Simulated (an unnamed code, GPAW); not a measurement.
# Geometry or basis: what sets the conductance of a Rh chain with two B atoms in line

Aim: the conductance of a Rh chain with two B atoms in line after relaxation, and whether geometry, basis or functional moves it most.

Calculated with GPAW 26.7.0 and the unnamed code; unnamed-code plane waves; relaxation of the junction with the lead ends held; PAW set soft_1, in the first sound run; inputs show where later runs differ.

### Step 1. Starting point

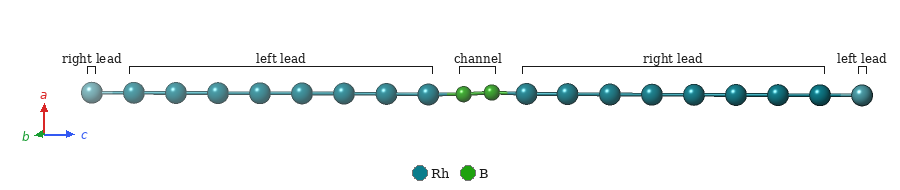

The starting structure, seen from the side, with the c axis across the page (rhodium blue, boron green). Some periodic images of atoms are drawn too.

The cell holds 18 atoms: 16 Rh and 2 B. Its edges and angles: a = 9.000 Å, b = 9.000 Å, c = 39.857 Å, α = 90.0°, β = 90.0°, γ = 90.0°. Regions: left lead, 8 atoms (8 Rh); channel, 2 atoms (2 B); right lead, 8 atoms (8 Rh). Vacuum lies along a and b. The structure is stacked along c, and the current runs across the ab planes.

### Step 2. Relaxation

Transmission follows bond lengths closely, so the atoms between the held lead ends are relaxed first, from a slightly shaken start that lets symmetry break.

input.yaml

```yaml
crystal:
  lattice:
    - [9.0, 0.0, 0.0]
    - [0.0, 9.0, 0.0]
    - [0.0, 0.0, 39.8568]
  atoms:
    - { symbol: Rh, position: [0.5, 0.5, 0.0288532948] }
    - { symbol: Rh, position: [0.5, 0.5, 0.0865598844] }
    - { symbol: Rh, position: [0.5, 0.5, 0.144266474] }
    - { symbol: Rh, position: [0.5, 0.5, 0.2019730636] }
    - { symbol: Rh, position: [0.5, 0.5, 0.2596796532] }
    - { symbol: Rh, position: [0.5, 0.5, 0.3173862427] }
    - { symbol: Rh, position: [0.4985588666, 0.4962330108, 0.3756000309] }
    - { symbol: Rh, position: [0.4963072847, 0.5067130519, 0.4334949961] }
    - { symbol: B, position: [0.4988024569, 0.5019017191, 0.4817684228] }
    - { symbol: B, position: [0.5094465647, 0.4969224511, 0.520246287] }
    - { symbol: Rh, position: [0.5017258021, 0.4990681632, 0.5680226698] }
    - { symbol: Rh, position: [0.5016892477, 0.5035874695, 0.6245113263] }
    - { symbol: Rh, position: [0.5, 0.5, 0.6826137573] }
    - { symbol: Rh, position: [0.5, 0.5, 0.7403203468] }
    - { symbol: Rh, position: [0.5, 0.5, 0.7980269364] }
    - { symbol: Rh, position: [0.5, 0.5, 0.855733526] }
    - { symbol: Rh, position: [0.5, 0.5, 0.9134401156] }
    - { symbol: Rh, position: [0.5, 0.5, 0.9711467052] }
kpoints:
  mp_grid: { grid: [1, 1, 2] }
hamiltonian:
  xc: pbe
  pseudopotentials: { kind: paw, paw: { folder: soft_1 } }
scf:
  occupations: { method: fermi_dirac, width: 0.1 }
relax:
  f_tol: 0.03
  max_steps: 80
  constraints: [{ sites: [0, 1, 2, 3, 4, 5, 12, 13, 14, 15, 16, 17] }]
```

On the command line:

```sh
> dft run input.yaml --threads 4 --pin off --max-ram 8192MiB --backend cpu --events-out ev --progress --plain --runs-dir out
```

Numbers of over 12 decimals in the logs are rounded to 6 here.

Output:

```text
Engine: dft, x86_64-unknown-linux-gnu
Pseudopotentials: kind: paw
Pseudopotential: Rh, paw, valence charge 17, recommended cutoff 420 eV (normal), soft_1/Rh.paw
Pseudopotential: B, paw, valence charge 3, recommended cutoff 420 eV (normal), soft_1/B.paw
Functional definition: PBE
  parameter kappa = 0.804
  parameter beta = 0.066725
  exchange = pbe_x(kappa = kappa, mu = beta*pi^2/3)
  correlation = pbe_c(beta = beta)
Crystal: 18 atoms, lattice volume = 3228.401 Å³
Basis set: ecut = 420 eV, 63001 PW (Γ), exchange–correlation on 128×128×540 points (8 copies of the dense FFT grid, shifted against one another)
Bands: 167, of which v1, the nominal top of the filled ones, is band 139 counted from 1 (138 counted from 0)
Symmetry: 1 space group operations
Space group: P1 (ITA 1), of the structure as read, at distance tolerance 1.5e-4 Å
k-points: 2
Non-local potential: Rh, projectors of the file, l = 0: 3, l = 1: 2, l = 2: 2, l = 3: 1
Non-local potential: B, projectors of the file, l = 0: 2, l = 1: 2, l = 2: 1
PAW form: soft (Blöchl's): semilocal exchange-correlation on the pseudo side does not see the compensation charge
PAW one-centre angular grid: Rh, 590 points (default); XC on 64 Gauss nodes
PAW one-centre angular grid: B, 110 points (default); XC on 64 Gauss nodes
Initial density: superposition of atomic densities (neutral atoms: chi_scale 0, normalization atom)
Initial wavefunctions: pseudopotential atomic-orbital guess
Functional: x = pbe(κ = 0.804, μ = 0.219515), c = pbe(β = 0.066725)
SCF iter   1: F=—  HF=-102708.914079 eV  |F-HF|=—  |Δ(HF+E_count)|=         —  Δρ=2.88e-2  dr2=6.51e1  ethr=3.10e-3  ⟨swp⟩=6.0  Hψ=1225  notcnv=0
preconditioner: auto → LDOS  [metal: Δε(μ)=0.038 eV  Ē_g=3.316 eV  σ=0.100 eV  W_gap=0.09  n_scr=330 (ndim 8)  ℏωp=8.0 eV  f_vac=0.749  D(μ)=34.89/eV (n_scr^D=132)  β→1.0]
SCF iter   2: F=—  HF=-102705.661474 eV  |F-HF|=—  |Δ(HF+E_count)|=    3.25e0  Δρ=2.11e-2  dr2=3.16e1  ethr=3.10e-3  ⟨swp⟩=4.5  Hψ=770  notcnv=0  defer=5
SCF iter   3: F=—  HF=-102703.076464 eV  |F-HF|=—  |Δ(HF+E_count)|=    2.59e0  Δρ=4.88e-3  dr2=5.93e-1  ethr=3.10e-3  ⟨swp⟩=3.0  Hψ=852  notcnv=0  defer=4
SCF iter   4: F=—  HF=-102702.956160 eV  |F-HF|=—  |Δ(HF+E_count)|=   1.20e-1  Δρ=1.28e-3  dr2=1.39e-1  ethr=2.13e-4  ⟨swp⟩=3.0  Hψ=679  notcnv=0  defer=4
SCF iter   5: F=—  HF=-102702.956596 eV  |F-HF|=—  |Δ(HF+E_count)|=   4.36e-4  Δρ=5.44e-4  dr2=1.78e-2  ethr=4.99e-5  ⟨swp⟩=2.0  Hψ=481  notcnv=0  defer=4
SCF iter   6: F=—  HF=-102702.959323 eV  |F-HF|=—  |Δ(HF+E_count)|=   2.73e-3  Δρ=2.74e-4  dr2=5.31e-3  ethr=6.41e-6  ⟨swp⟩=2.0  Hψ=475  notcnv=0  defer=4
SCF iter   7: F=—  HF=-102702.959215 eV  |F-HF|=—  |Δ(HF+E_count)|=   1.08e-4  Δρ=8.37e-5  dr2=5.18e-4  ethr=1.91e-6  ⟨swp⟩=2.0  Hψ=486  notcnv=0  defer=4
SCF iter   8: F=—  HF=-102702.959257 eV  |F-HF|=—  |Δ(HF+E_count)|=   4.17e-5  Δρ=3.93e-5  dr2=8.77e-5  ethr=1.86e-7  ⟨swp⟩=2.0  Hψ=490  notcnv=0  defer=4
SCF iter   9: F=-102702.959249 eV  HF=-102702.959266 eV  |F-HF|=1.67e-5  |Δ(HF+E_count)|=   8.73e-6  Δρ=1.83e-5  dr2=2.10e-5  ethr=8.09e-9  ⟨swp⟩=5.0  Hψ=1160  notcnv=0
SCF 1 converged in 9 iterations: F = -102702.959249 eV  dr2 = 2.10e-5
  greatest PAW one-centre occupation: 1.000 electrons in one spin orbital (limit 2), on the Rh atom at site 5 (counted from 0), in its partial waves of l = 0
relax step   1: F+E_penalty+E_count = -102702.95924894 eV  Δ(F+E_penalty+E_count) = +0.000e0 eV  max|allowed force component| = 3.326e0 eV/Å  Δτ_max = 0.0000 Å  (9 SCF iters, dr2 threshold 2.25e-5 eV, accepted)
Initial density: handed on by an earlier stage of this run
Initial wavefunctions: those handed on with the density
iter 1 solved again at ethr=1.58e-4 eV; its pass at ethr=3.10e-3 eV (dr2=4.39e-1 eV) is discarded
SCF iter   1: F=—  HF=-102703.207996 eV  |F-HF|=—  |Δ(HF+E_count)|=         —  Δρ=2.65e-3  dr2=4.18e-1  ethr=1.58e-4  ⟨swp⟩=1.0  Hψ=1024  notcnv=0  defer=4
preconditioner: auto → LDOS  [metal: Δε(μ)=0.134 eV  Ē_g=3.247 eV  σ=0.100 eV  W_gap=0.32  n_scr=330 (ndim 8)  ℏωp=8.0 eV  f_vac=0.768  D(μ)=48.21/eV (n_scr^D=264)  β→1.0]
SCF iter   2: F=—  HF=-102703.177756 eV  |F-HF|=—  |Δ(HF+E_count)|=   3.02e-2  Δρ=1.83e-3  dr2=1.37e-1  ethr=1.50e-4  ⟨swp⟩=2.0  Hψ=519  notcnv=0  defer=4
SCF iter   3: F=—  HF=-102703.161923 eV  |F-HF|=—  |Δ(HF+E_count)|=   1.58e-2  Δρ=6.45e-4  dr2=2.04e-2  ethr=4.92e-5  ⟨swp⟩=2.0  Hψ=581  notcnv=0  defer=4
SCF iter   4: F=—  HF=-102703.160853 eV  |F-HF|=—  |Δ(HF+E_count)|=   1.07e-3  Δρ=1.71e-4  dr2=3.74e-3  ethr=7.32e-6  ⟨swp⟩=2.0  Hψ=479  notcnv=0  defer=4
SCF iter   5: F=—  HF=-102703.160816 eV  |F-HF|=—  |Δ(HF+E_count)|=   3.73e-5  Δρ=8.29e-5  dr2=5.57e-4  ethr=1.34e-6  ⟨swp⟩=1.0  Hψ=330  notcnv=0  defer=4
SCF iter   6: F=-102703.160796 eV  HF=-102703.160838 eV  |F-HF|=4.21e-5  |Δ(HF+E_count)|=   2.21e-5  Δρ=2.66e-5  dr2=4.87e-5  ethr=3.60e-8  ⟨swp⟩=4.0  Hψ=1280  notcnv=0
SCF 2 converged in 6 iterations: F = -102703.160796 eV  dr2 = 4.87e-5
relax step   2: F+E_penalty+E_count = -102703.16079579 eV  Δ(F+E_penalty+E_count) = -2.015e-1 eV  max|allowed force component| = 1.752e0 eV/Å  Δτ_max = 0.0629 Å  (6 SCF iters, dr2 threshold 1.00e-4 eV, accepted)
iter 1 solved again at ethr=5.62e-4 eV; its pass at ethr=3.10e-3 eV (dr2=1.56e0 eV) is discarded
SCF iter   1: F=—  HF=-102703.714742 eV  |F-HF|=—  |Δ(HF+E_count)|=         —  Δρ=5.05e-3  dr2=1.07e0  ethr=5.62e-4  ⟨swp⟩=1.0  Hψ=1078  notcnv=0  defer=4
eigensolver tolerance schedule: the retry pair's looser diagonalisation over-reported the residual by 0.46 of it (diagonalisation noise at 0.11 of the residual, at the tolerance the schedule requests for it); recorded, not acted on — ethr = c·dr2/N_el stays at c = 1.0e-1
preconditioner: auto → LDOS  [metal: Δε(μ)=0.039 eV  Ē_g=3.265 eV  σ=0.100 eV  W_gap=0.10  n_scr=330 (ndim 8)  ℏωp=8.0 eV  f_vac=0.768  D(μ)=45.74/eV (n_scr^D=232)  β→1.0]
SCF iter   2: F=—  HF=-102703.647012 eV  |F-HF|=—  |Δ(HF+E_count)|=   6.77e-2  Δρ=3.92e-3  dr2=5.18e-1  ethr=3.84e-4  ⟨swp⟩=3.0  Hψ=626  notcnv=0  defer=4
SCF iter   3: F=—  HF=-102703.556945 eV  |F-HF|=—  |Δ(HF+E_count)|=   9.01e-2  Δρ=1.18e-3  dr2=6.17e-2  ethr=1.87e-4  ⟨swp⟩=2.0  Hψ=666  notcnv=0  defer=4
SCF iter   4: F=—  HF=-102703.551756 eV  |F-HF|=—  |Δ(HF+E_count)|=   5.19e-3  Δρ=3.05e-4  dr2=8.71e-3  ethr=2.22e-5  ⟨swp⟩=2.0  Hψ=381  notcnv=0  defer=4
SCF iter   5: F=—  HF=-102703.551448 eV  |F-HF|=—  |Δ(HF+E_count)|=   3.08e-4  Δρ=1.73e-4  dr2=2.60e-3  ethr=3.13e-6  ⟨swp⟩=2.0  Hψ=335  notcnv=0  defer=4
SCF iter   6: F=—  HF=-102703.551567 eV  |F-HF|=—  |Δ(HF+E_count)|=   1.19e-4  Δρ=8.93e-5  dr2=3.25e-4  ethr=9.34e-7  ⟨swp⟩=2.0  Hψ=469  notcnv=0  defer=4
SCF iter   7: F=-102703.551486 eV  HF=-102703.551540 eV  |F-HF|=5.34e-5  |Δ(HF+E_count)|=   2.70e-5  Δρ=3.17e-5  dr2=6.39e-5  ethr=3.60e-8  ⟨swp⟩=3.5  Hψ=1206  notcnv=0
SCF 3 converged in 7 iterations: F = -102703.551486 eV  dr2 = 6.39e-5
  greatest PAW one-centre occupation: 1.000 electrons in one spin orbital (limit 2), on the Rh atom at site 12 (counted from 0), in its partial waves of l = 0
relax step   3: F+E_penalty+E_count = -102703.55148646 eV  Δ(F+E_penalty+E_count) = -3.907e-1 eV  max|allowed force component| = 7.713e-1 eV/Å  Δτ_max = 0.1950 Å  (7 SCF iters, dr2 threshold 1.00e-4 eV, accepted)
[... from here on, the SCF cycles and remarks between the steps are left out ...]
relax step   4: F+E_penalty+E_count = -102703.87589577 eV  Δ(F+E_penalty+E_count) = -3.244e-1 eV  max|allowed force component| = 8.890e-1 eV/Å  Δτ_max = 0.1951 Å  (7 SCF iters, dr2 threshold 1.00e-4 eV, accepted)
relax step   5: F+E_penalty+E_count = -102704.09219412 eV  Δ(F+E_penalty+E_count) = -2.163e-1 eV  max|allowed force component| = 5.843e-1 eV/Å  Δτ_max = 0.1917 Å  (7 SCF iters, dr2 threshold 1.00e-4 eV, accepted)
relax step   6: F+E_penalty+E_count = -102704.14546901 eV  Δ(F+E_penalty+E_count) = -5.327e-2 eV  max|allowed force component| = 2.699e-1 eV/Å  Δτ_max = 0.2000 Å  (7 SCF iters, dr2 threshold 1.00e-4 eV, accepted)
relax step   7: F+E_penalty+E_count = -102704.16192913 eV  Δ(F+E_penalty+E_count) = -1.646e-2 eV  max|allowed force component| = 5.644e-2 eV/Å  Δτ_max = 0.1977 Å  (8 SCF iters, dr2 threshold 1.55e-5 eV, accepted)
relax step   8: F+E_penalty+E_count = -102704.16622460 eV  Δ(F+E_penalty+E_count) = -4.295e-3 eV  max|allowed force component| = 2.312e-2 eV/Å  Δτ_max = 0.0950 Å  (10 SCF iters, accepted)
relax step   9: F+E_penalty+E_count = -102704.14399310 eV  Δ(F+E_penalty+E_count) = +2.223e-2 eV  max|allowed force component| = 5.965e-1 eV/Å  Δτ_max = 0.1942 Å  (10 SCF iters, rejected (line search))
relax step  10: F+E_penalty+E_count = -102704.16753521 eV  Δ(F+E_penalty+E_count) = -1.311e-3 eV  max|allowed force component| = 4.082e-2 eV/Å  Δτ_max = 0.0746 Å  (10 SCF iters, accepted)
relax step  11: F+E_penalty+E_count = -102704.16845321 eV  Δ(F+E_penalty+E_count) = -9.180e-4 eV  max|allowed force component| = 6.731e-2 eV/Å  Δτ_max = 0.0975 Å  (9 SCF iters, accepted)
relax step  12: F+E_penalty+E_count = -102704.16889064 eV  Δ(F+E_penalty+E_count) = -4.374e-4 eV  max|allowed force component| = 2.501e-2 eV/Å  Δτ_max = 0.0097 Å  (6 SCF iters, dr2 threshold 4.53e-6 eV, accepted)
relax step  13: F+E_penalty+E_count = -102704.16889101 eV  Δ(F+E_penalty+E_count) = -3.672e-7 eV  max|allowed force component| = 2.495e-2 eV/Å  Δτ_max = 0.0000 Å  (3 SCF iters, accepted)
relax step  14: F+E_penalty+E_count = -102704.16911965 eV  Δ(F+E_penalty+E_count) = -2.286e-4 eV  max|allowed force component| = 1.733e-2 eV/Å  Δτ_max = 0.0334 Å  (8 SCF iters, accepted)
SCF iter   1: F=—  HF=-102704.169766 eV  |F-HF|=—  |Δ(HF+E_count)|=         —  Δρ=6.03e-4  dr2=9.14e-3  ethr=2.59e-5  ⟨swp⟩=3.0  Hψ=898  notcnv=0  defer=4
preconditioner: auto → LDOS  [metal: Δε(μ)=0.048 eV  Ē_g=3.177 eV  σ=0.100 eV  W_gap=0.12  n_scr=330 (ndim 8)  ℏωp=8.0 eV  f_vac=0.766  D(μ)=47.45/eV (n_scr^D=248)  β→1.0]
SCF iter   2: F=—  HF=-102704.168705 eV  |F-HF|=—  |Δ(HF+E_count)|=   1.06e-3  Δρ=3.22e-4  dr2=3.29e-3  ethr=3.29e-6  ⟨swp⟩=2.0  Hψ=647  notcnv=0  defer=4
SCF iter   3: F=—  HF=-102704.168062 eV  |F-HF|=—  |Δ(HF+E_count)|=   6.43e-4  Δρ=8.88e-5  dr2=4.24e-4  ethr=1.18e-6  ⟨swp⟩=2.5  Hψ=579  notcnv=0  defer=4
SCF iter   4: F=—  HF=-102704.168043 eV  |F-HF|=—  |Δ(HF+E_count)|=   1.87e-5  Δρ=3.47e-5  dr2=4.25e-5  ethr=1.53e-7  ⟨swp⟩=2.0  Hψ=482  notcnv=0  defer=4
SCF iter   5: F=—  HF=-102704.169182 eV  |F-HF|=—  |Δ(HF+E_count)|=   1.14e-3  Δρ=1.35e-5  dr2=8.20e-6  ethr=1.53e-8  ⟨swp⟩=2.0  Hψ=583  notcnv=0  defer=4
SCF iter   6: F=—  HF=-102704.169183 eV  |F-HF|=—  |Δ(HF+E_count)|=   1.11e-6  Δρ=4.77e-6  dr2=1.45e-6  ethr=2.95e-9  ⟨swp⟩=2.0  Hψ=473  notcnv=0  defer=4
SCF iter   7: F=—  HF=-102704.169184 eV  |F-HF|=—  |Δ(HF+E_count)|=   2.12e-7  Δρ=2.33e-6  dr2=2.29e-7  ethr=5.20e-10  ⟨swp⟩=2.0  Hψ=476  notcnv=0  defer=4
SCF iter   8: F=-102704.169184 eV  HF=-102704.169184 eV  |F-HF|=2.33e-8  |Δ(HF+E_count)|=   5.76e-9  Δρ=8.75e-7  dr2=4.85e-8  ethr=3.60e-11  ⟨swp⟩=4.0  Hψ=1031  notcnv=0
SCF 15 converged in 8 iterations: F = -102704.169184 eV  dr2 = 4.85e-8
relax step  15: F+E_penalty+E_count = -102704.16918353 eV  Δ(F+E_penalty+E_count) = -6.389e-5 eV  max|allowed force component| = 1.590e-2 eV/Å  Δτ_max = 0.0347 Å  (8 SCF iters, accepted)
SCF converged after 8 iterations
Free energy (F): -102704.169184 eV
Harris-Foulkes:  -102704.169184 eV  (|F-HF|=2.33e-8)
Internal energy: -102702.595485 eV  (E = F + TS)
E sigma→0 (E₀):  -102703.382335 eV
Entropy (-TS):   -1.573698 eV (-87.428 meV/atom)
Fermi energy:    -3.260846 eV
--- Per-component energies (eV) ---
  E_band       = -8021.488800
  E_kinetic    = 8650.845845
  E_local      = -94074.316733  (includes V_loc(G=0)·N_el)
  E_nonlocal   = 4879.117319
  E_hartree    = 40609.722585
  E_xc         = -3220.908941
  E_vxc        = -4025.438992  (∫ρ·V_xc dr)
  E_paw        = -57840.885532  (= ΣΔE_a)
  E_vpaw       = -4671.141084  (= ΣTr[D̂ρ^β])
  E_aug_tail   = 0.001362  (compensation charges beyond the density's cutoff)
  E_ewald      = -1706.171391
  E_smearing   = -1.573698  (= −TS)
  E_closure    = 0.000000  (closes the sum)
  Σ components = -102704.169184   (vs F -102704.169184, Δ=0.00e0)
--- Forces (eV/Å), atoms counted from 1 ---
  atom   1  Rh    -0.00311672    -0.00852846     0.10117858
  atom   2  Rh     0.00476186     0.01308287     0.00166122
  atom   3  Rh    -0.00363188    -0.01010881    -0.22440547
  atom   4  Rh     0.00790408     0.02235995     0.05606612
  atom   5  Rh    -0.01489478    -0.04230222     0.63055436
  atom   6  Rh     0.00794110     0.02106709     0.00221198
  atom   7  Rh    -0.00203495    -0.00010161     0.00010133
  atom   8  Rh     0.00117815    -0.00054775     0.00236456
  atom   9  B      0.00134653     0.00157356    -0.00747942
  atom  10  B     -0.00020445    -0.00807893     0.01589958
  atom  11  Rh    -0.00055890     0.00804411    -0.01157305
  atom  12  Rh    -0.00212310    -0.00147819     0.00285373
  atom  13  Rh    -0.00662671    -0.02171561    -0.00882224
  atom  14  Rh     0.01674465     0.04410469    -0.62864434
  atom  15  Rh    -0.00880274    -0.02310730    -0.04938201
  atom  16  Rh     0.00374861     0.01014626     0.21912455
  atom  17  Rh    -0.00464683    -0.01287388    -0.00077869
  atom  18  Rh     0.00306622     0.00849003    -0.10092075
  max |Σ_I F_I| component: 5.01e-5 eV/Å
--- Relaxed structure (15 steps of the walk, 14 accepted, 0 SCFs on fresh bases) ---
  F+E_penalty+E_count = -102704.16918353 eV   max|allowed force component| = 1.590e-2 eV/Å
  atoms:
    - { symbol: Rh, position: [0.5, 0.5, 0.0288532948] }
    - { symbol: Rh, position: [0.5, 0.5, 0.0865598844] }
    - { symbol: Rh, position: [0.5, 0.5, 0.144266474] }
    - { symbol: Rh, position: [0.5, 0.5, 0.201973] }
    - { symbol: Rh, position: [0.5, 0.5, 0.259680] }
    - { symbol: Rh, position: [0.5, 0.5, 0.3173862427] }
    - { symbol: Rh, position: [0.489272, 0.469563, 0.374599] }
    - { symbol: Rh, position: [0.528800, 0.580789, 0.435995] }
    - { symbol: B, position: [0.504393, 0.512717, 0.478381] }
    - { symbol: B, position: [0.495454, 0.487536, 0.522244] }
    - { symbol: Rh, position: [0.470915, 0.418749, 0.564593] }
    - { symbol: Rh, position: [0.511994, 0.531303, 0.625424] }
    - { symbol: Rh, position: [0.5, 0.5, 0.682614] }
    - { symbol: Rh, position: [0.5, 0.5, 0.7403203468] }
    - { symbol: Rh, position: [0.5, 0.5, 0.798027] }
    - { symbol: Rh, position: [0.5, 0.5, 0.855733526] }
    - { symbol: Rh, position: [0.5, 0.5, 0.913440] }
    - { symbol: Rh, position: [0.5, 0.5, 0.971147] }
```

The job ended after 2.5 min (4 threads of Intel Xeon Platinum 8488C (Sapphire Rapids), shared host; peak memory 4.8 GiB; 9.8 min of CPU time).

Step by step:

```csv
step,energy less that of the first step (eV),largest force component (eV/Å)
1,0.0000,3.3259
2,-0.2015,1.7516
3,-0.5922,0.7713
4,-0.9166,0.8890
5,-1.1329,0.5844
6,-1.1862,0.2699
7,-1.2027,0.0564
8,-1.2070,0.0231
9,-1.1847,0.5965
10,-1.2083,0.0408
11,-1.2092,0.0673
12,-1.2096,0.0250
13,-1.2096,0.0250
14,-1.2099,0.0173
15,-1.2099,0.0159
```

Relaxation step 9 was tried and not accepted.

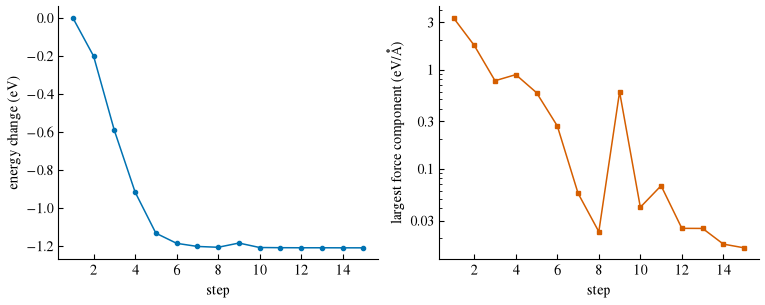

Energy and largest force along the relaxation.

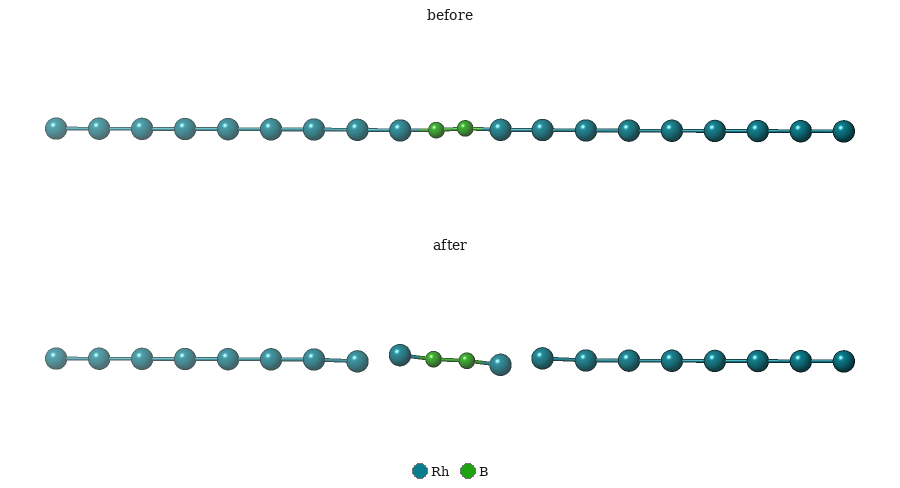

Before and after, at one scale.

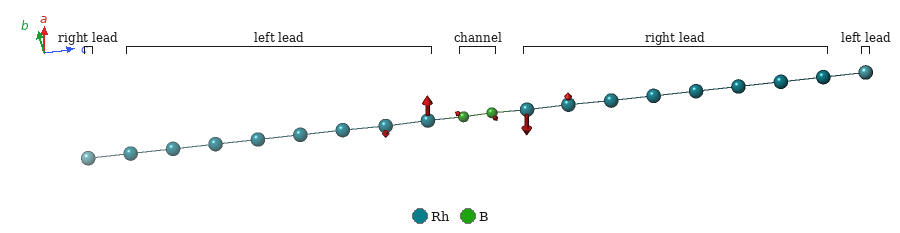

Displacements in the relaxation, exaggerated; the longest in the cell stands for 0.79 Å. Some periodic images of atoms are drawn too.

The atoms that moved most (Å):

```csv
atom,dx,dy,dz,length
Rh11,-0.277,-0.723,-0.137,0.786
Rh8,0.292,0.667,0.100,0.735
Rh12,0.093,0.249,0.036,0.269
Rh7,-0.084,-0.240,-0.040,0.257
B9,0.050,0.097,-0.135,0.174
B10,-0.126,-0.084,0.080,0.171
```

This step gave:

```
free energy         : -102704.1692 eV
smearing term TS    : 1.574 eV
symmetry operations : 1
```

The relaxation lowered the energy of the cell by 1.21 eV.

(Part 1 of 4 ends here.)

[Logs are printed without paths, hosts, clocks, repeated set-up lines and the standing remarks that a program may print on its own settings, such as how far it seeks lower states.]

[Hosts, paths, dates, database ids (printed as entryN), source tags and the programs' standing remarks are cut or masked in the printed files.]
